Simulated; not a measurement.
# Work function of Au(110) under S

PBE-D3(BJ) in the unnamed code; the work function is that of the covered face.

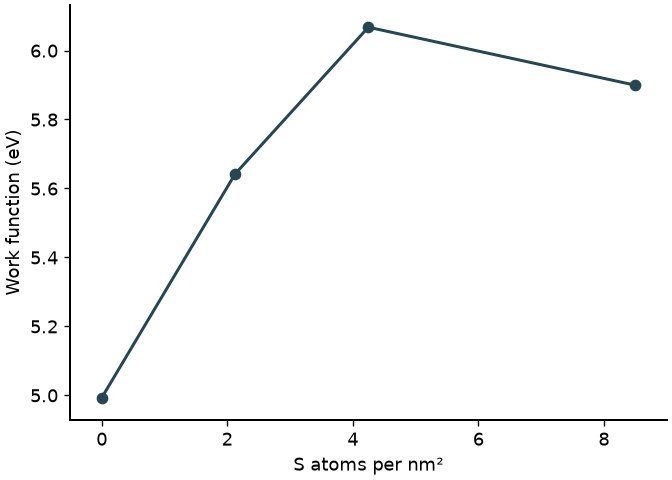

The clean face has 4.99 eV. With S the work function rises to 6.07 eV at 4.2 per nm², and then falls again to 5.90 eV. Whether layers this dense form on the real surface isn't tested.

| S per nm² | work function (eV) |
| --- | --- |
| 0.00 | 4.99 |
| 2.12 | 5.64 |
| 4.25 | 6.07 |
| 8.50 | 5.90 |

Values given without a source come from calculations.

Measured cost of this study's runs, whether or not they are used above (unnamed code, PBE-D3(BJ), cutoff 420 eV), all on 4 threads of Arm Neoverse V2, shared host:

| run | formula | atoms | k-mesh | wall time |
| --- | --- | --- | --- | --- |
| relaxation of atoms | Au | 5 | 7×10×1 | 27 s |
| relaxation of atoms and DOS | Au20S | 21 | 4×5×1 | 7.8 min |
| relaxation of atoms and DOS | Au10S | 22 | 4×5×1 | 8.1 min |
| relaxation of atoms | Au5S | 6 | 7×10×1 | 49 s |
